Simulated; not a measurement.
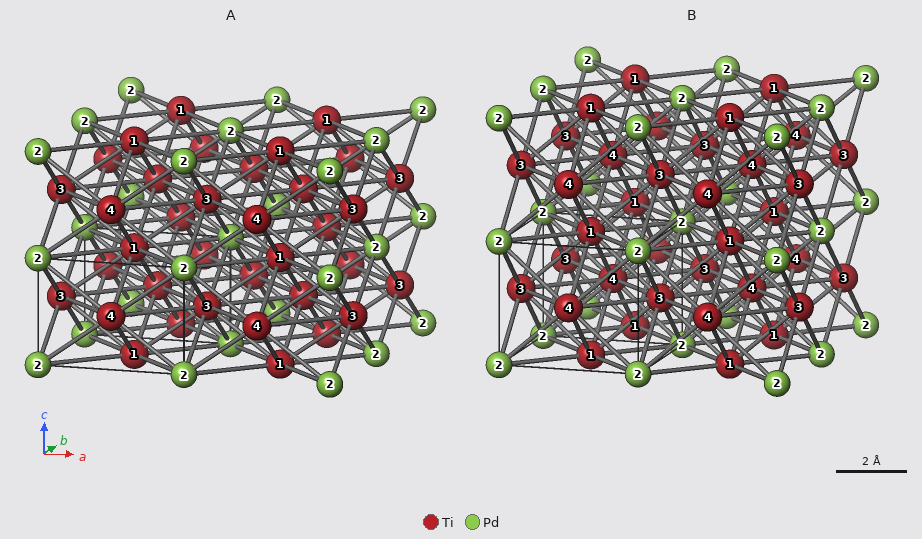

Two geometries of solid Ti3Pd (a generated structure, set up in P4/mmm), drawn at one scale. One is the start of a relaxation, the other its converged end. The picture is a ball-and-stick view of the cell of the calculation, repeated 2 × 2 × 2 with one cell outlined, seen slightly off an axis.

All numbers below come from DFT, PAW plane waves, LDA. (plane-wave cutoff 420 eV; k-point mesh 7 × 7 × 9; occupations fermi dirac; smearing width 0.1 eV; no spin polarisation; cell and atoms relaxed; force threshold 0.03 eV/Å; at most 40 steps)

Which one is relaxed?

Structure A is the relaxed one. The start is a swapped structure. The atoms keep their places relative to the cell (all moves are under 0.005 Å). The drawn cell changes as follows: a = b 4.181 → 4.387 Å (+4.9 %), c 3.613 → 3.126 Å (−13.5 %); the volume changes by −4.7 %. Near-neighbour distances that change, for instance: Ti1–Ti1 3.613 → 3.126 Å, Ti3–Ti4 2.956 → 3.102 Å, Ti1–Pd2 2.956 → 3.102 Å, Ti1–Ti3 2.763 → 2.693 Å. The space group stays P4/mmm (No. 123). After 6 accepted moves (8 points after the start) the energy has fallen by 45.8 meV per atom. All forces vanish by symmetry, so only the cell relaxes. Pressure: −5.25 GPa at the start and 0.01 GPa at the end. The SCF was repeated twice at an unchanged geometry on a basis and grid sized afresh for the cell, which shifted the energy by 0.4 meV per atom at most.

The run behind this (4 atoms in its input) took 46 s (wall time) on 2 threads of Arm Neoverse V1, with a peak memory of 0.4 GiB. The command was `dft run input.yaml --threads 2 --pin off --max-ram 2560MiB --backend cpu --events-out ev --progress --plain --runs-dir out`. The host was shared with other jobs. The program was a development build.
